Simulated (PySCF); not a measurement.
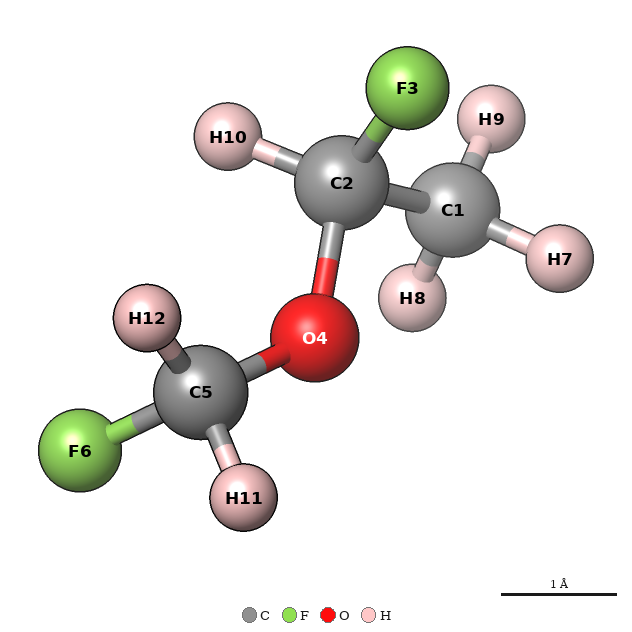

Orthographic view. Distant atoms are faded towards the background colour. Geometry: a frame of a GFN2-xTB molecular-dynamics simulation, not a minimum.

Write a MOL file (V2000) with the atoms in numerical order, bonds sorted by atom number with the orders drawn, and coordinates in the frame of the picture: x right, y up, z towards the viewer, origin at the mean position.

```
C3H6F2O
                    3D

 12 11  0  0  0  0  0  0  0  0999 V2000
    1.1300    0.5600   -1.2000 C   0  0  0  0  0  0  0  0  0  0  0  0
    0.1600    0.8000   -0.1300 C   0  0  2  0  0  0  0  0  0  0  0  0
    0.7400    1.6300    0.7500 F   0  0  0  0  0  0  0  0  0  0  0  0
   -0.0700   -0.5600    0.3400 O   0  0  0  0  0  0  0  0  0  0  0  0
   -1.0700   -1.0300    1.1200 C   0  0  0  0  0  0  0  0  0  0  0  0
   -2.1300   -1.5400    0.5200 F   0  0  0  0  0  0  0  0  0  0  0  0
    2.0700    0.1400   -0.8200 H   0  0  0  0  0  0  0  0  0  0  0  0
    0.7800   -0.2100   -1.8600 H   0  0  0  0  0  0  0  0  0  0  0  0
    1.4700    1.3600   -1.8400 H   0  0  0  0  0  0  0  0  0  0  0  0
   -0.8300    1.2000   -0.4200 H   0  0  0  0  0  0  0  0  0  0  0  0
   -0.7000   -1.9500    1.6600 H   0  0  0  0  0  0  0  0  0  0  0  0
   -1.5400   -0.3800    1.8700 H   0  0  0  0  0  0  0  0  0  0  0  0
  1  2  1  0
  1  7  1  0
  1  8  1  0
  1  9  1  0
  2  3  1  0
  2  4  1  0
  2 10  1  0
  4  5  1  0
  5  6  1  0
  5 11  1  0
  5 12  1  0
M  END
```

Cost: the PBE0/pcSseg-1 NMR shielding run behind this (12 atoms in its input) took 23 s of wall time on one thread (processor not recorded).
